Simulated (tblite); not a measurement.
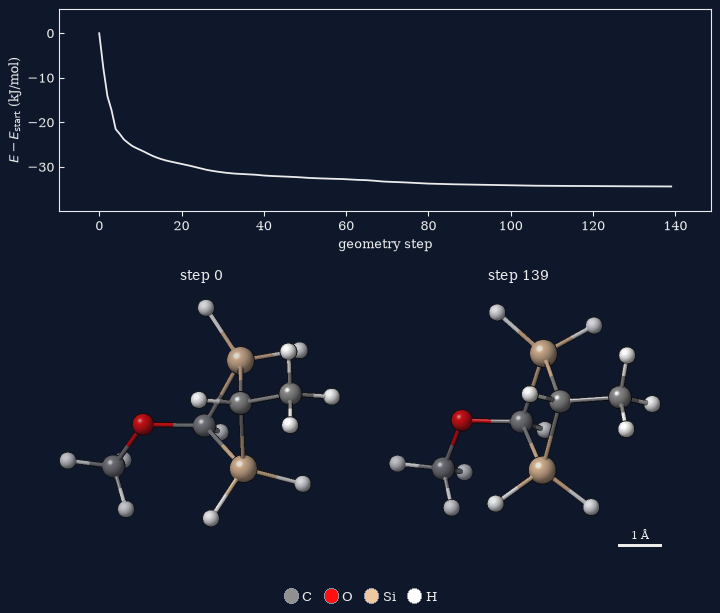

First and last geometry of a relaxation of C4H12OSi2, with the history of the run. A ball-and-stick model, seen from a free direction.

The calculation used GFN2-xTB geometry optimisation, gas phase in tblite 0.8.0. 

> What do the curves and the structures tell?

It converged. Over 139 geometry steps the energy falls by 34.4 kJ/mol. The atom that moves furthest after the best rigid fit is an H atom (0.94 Å). By element the largest moves are H 0.94 Å, Si 0.49 Å, C 0.40 Å, O 0.30 Å. Near-neighbour distances that change, for instance: C–O 1.439 → 1.397 Å, H–Si 1.500 → 1.466 Å, C–Si 1.907 → 1.927 Å, H–Si 1.477 → 1.459 Å. Bond angles that change, for instance: Si–C–Si 83.7° → 92.5°, Si–C–Si 85.3° → 92.8°, O–C–H 114.5° → 108.5°. Among other motions, torsion angles change about C–Si by about 25°, C–Si by about 25°, C–Si by about 25°.

```
step  E − E(0), kJ/mol
   0              0.00
   1             -7.79
   2            -14.13
   3            -17.28
   4            -21.51
   5            -22.62
   6            -23.84
   7            -24.60
   8            -25.29
   9            -25.76
  10            -26.19
  17            -28.72
  24            -30.19
  30            -31.22
  37            -31.68
  44            -32.11
  51            -32.47
  58            -32.68
  64            -32.94
  71            -33.36
  78            -33.66
  85            -33.88
  91            -33.98
  98            -34.08
 105            -34.21
 112            -34.25
 119            -34.30
 125            -34.32
 132            -34.36
 139            -34.38
```
